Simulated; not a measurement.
# CH5GaO2: what the fields show

```yaml
atoms:
  - { symbol: C, position_ang: [0.7791, -0.4726, 0.6483] }
  - { symbol: Ga, position_ang: [-0.7154, -0.3227, -0.6108] }
  - { symbol: O, position_ang: [-1.7358, 1.1470, -0.6307] }
  - { symbol: O, position_ang: [-1.2602, -1.5262, -1.8306] }
  - { symbol: H, position_ang: [1.3701, 0.4552, 0.6224] }
  - { symbol: H, position_ang: [0.3811, -0.5958, 1.6675] }
  - { symbol: H, position_ang: [1.4326, -1.3257, 0.4167] }
  - { symbol: H, position_ang: [-2.4458, 1.1053, -1.2849] }
  - { symbol: H, position_ang: [-0.7409, -2.3390, -1.8656] }
```

Geometry: B3LYP-D3(BJ)/def2-SVP.

Level of theory: isolated molecule in a Gaussian basis; Kohn-Sham density functional theory, functional PBE0.

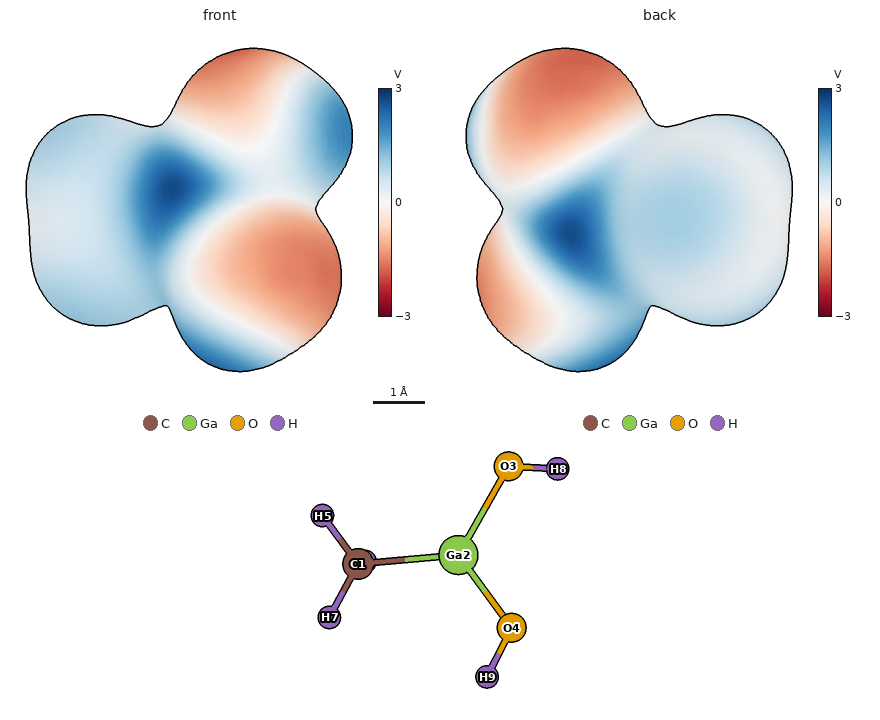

Figure 1. The molecular electrostatic potential painted on the density surface at 0.002 e/bohr³, seen from the front and from behind; red is negative and blue positive. The bare structure is drawn below in the same view.

Describe the electrostatic potential map.

The most negative region (about −1.8 V) lies over O3, the most positive (about +2.6 V) over Ga2. O3 is a likely acceptor of a hydrogen bond.

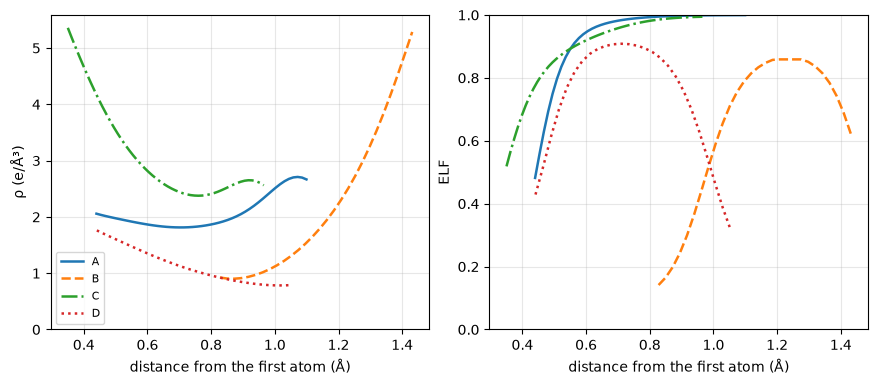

Figure 2. Total electron density and ELF along straight lines between neighbouring atoms. The curves leave out the atomic cores.

Which curve belongs to which contact (C–Ga, C–H, Ga–O and O–H)? The first atom named is at distance zero.

Curve A: C–H (1.10 Å): ρ is about 1.9 e/Å³ halfway; the ELF climbs to about 1 towards the hydrogen, as it does in any bond to H: a covalent bond by its length. Curve B: Ga–O (1.79 Å): ρ at the midpoint is about 0.91 e/Å³; the ELF peaks at about 0.85 in the valence shell of O, 0.6 Å from its nucleus, and is about 0.25 at the midpoint. Curve C: O–H (0.97 Å): ρ is about 3.7 e/Å³ halfway; the ELF climbs to about 1 towards the hydrogen (a covalent bond by its length). Curve D: C–Ga (1.96 Å): ρ is about 0.79 e/Å³ halfway; the ELF peaks at about 0.90 in the valence shell of C, 0.7 Å from its nucleus, and is about 0.55 at the midpoint.

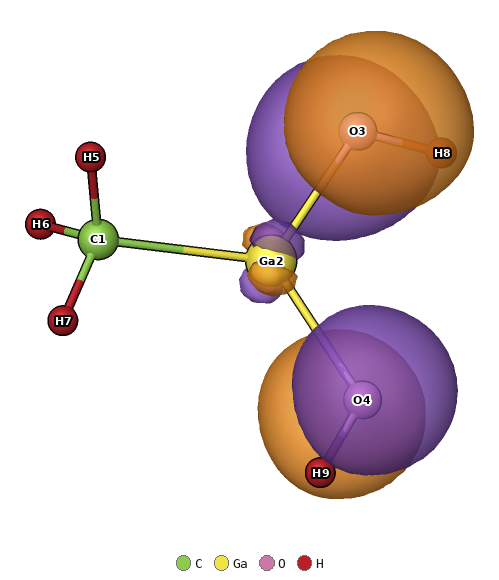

Figure 3. One frontier orbital at ±0.1 Å⁻³ᐟ² (orange and purple are the two phases), seen at a tilt.

Which orbital is it: HOMO or LUMO?

The HOMO, at −8.52 eV. By Hirshfeld shares it lies mainly on O3 (about 55 %), O4 (about 35 %) and Ga2 (about 10 %); largely a combination of lone pairs on O3 and O4.

Cost: the run behind this (9 atoms in its input) took 4.5 s of wall time on 2 threads of Intel Xeon 6975P-C (Granite Rapids). Launch command: `dft run input.yaml --threads 2 --pin off --max-ram 4350MiB --events-out events.jsonl --progress --plain --runs-dir runs`. The host was shared with other jobs. The program was a development build.
